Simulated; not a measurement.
# H6OSi2: the cost of one run

Computed with an electronic-structure code, Gaussian basis. Level: PBE0-D4/def2-TZVP structures, single points in def2-TZVPP, no counterpoise correction.

Levels: SPW92, PBE-D4, BLYP-D4, r2SCAN-D4, B97M-V, PBE0-D4, B3LYP-D4, r2SCAN0-D4, BHLYP-D4, CAM-B3LYP-D4, wB97X-V, wB97M-V, B2PLYP, PBE-QIDH, RPA on PBE, Hartree-Fock, MP2, CCSD, CCSD(T).

Cores are frozen in the correlated methods. B3LYP uses VWN-RPA correlation. B2PLYP carries no dispersion term here.

94 further runs of the same task are left out: 94 set aside as unsound or not needed.

### 1 Where the work starts

The complex: 16 atoms, charge 0, spin multiplicity 1.

Atoms are counted from 1 here; the program's logs count them from 0.

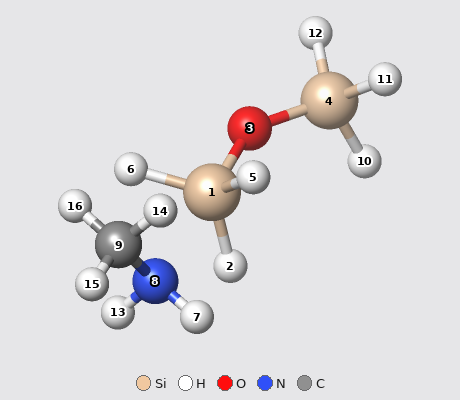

The starting geometry (silicon light orange, hydrogen white, oxygen red, nitrogen blue, carbon grey); atoms are numbered from 1 in the order of the file.

Geometry (Å):

```csv
atom,x (Å),y (Å),z (Å)
Si1,-0.1400,0.0606,-0.4712
H2,0.8862,-0.6469,-1.2840
O3,-0.6280,1.3007,-1.4841
Si4,-0.0921,2.6242,-2.2526
H5,0.3867,0.7896,0.7144
H6,-1.4238,-0.6543,-0.2722
H7,1.4926,-1.6443,1.1321
N8,0.4934,-1.7181,0.9816
C9,-0.2298,-1.6917,2.2453
H10,0.9532,2.2802,-3.2585
H11,0.4999,3.6027,-1.2959
H12,-1.2288,3.2752,-2.9543
H13,0.3308,-2.5875,0.4870
H14,-0.0447,-0.7361,2.7389
H15,0.0447,-2.4993,2.9318
H16,-1.3001,-1.7551,2.0419
```

Its parts: Si₂H₆O holds atoms 1, 2, 3, 4, 5, 6, 10, 11, 12; CH₅N holds atoms 7, 8, 9, 13, 14, 15, 16. Each part counts its atoms afresh in its own runs.

### 2 Relaxing Si₂H₆O alone

File relax-a/in.yaml:

```yaml
crystal:
  periodic: [false, false, false]
  atoms:
    - {symbol: Si, position_ang: [-0.140048, 0.060627, -0.471164]}
    - {symbol: H, position_ang: [0.886165, -0.646879, -1.284026]}
    - {symbol: O, position_ang: [-0.628048, 1.300717, -1.484132]}
    - {symbol: Si, position_ang: [-0.092122, 2.624160, -2.252579]}
    - {symbol: H, position_ang: [0.386704, 0.789604, 0.714379]}
    - {symbol: H, position_ang: [-1.423818, -0.654340, -0.272237]}
    - {symbol: H, position_ang: [0.953158, 2.280169, -3.258455]}
    - {symbol: H, position_ang: [0.499943, 3.602704, -1.295864]}
    - {symbol: H, position_ang: [-1.228841, 3.275207, -2.954335]}
basis:
  gaussian: {orbitals: def2-TZVP}
hamiltonian: {xc: pbe0, dispersion: d4}
relax: {f_tol: 0.005, max_steps: 200}
```

Run with:

```console
$ dft run in.yaml --threads 8 --pin off --events-out ev --progress --plain --max-ram 19148MiB
```

**Question.** How long does this run take on 8 threads of Intel Xeon at 2.50GHz, shared host?

About 19 s.
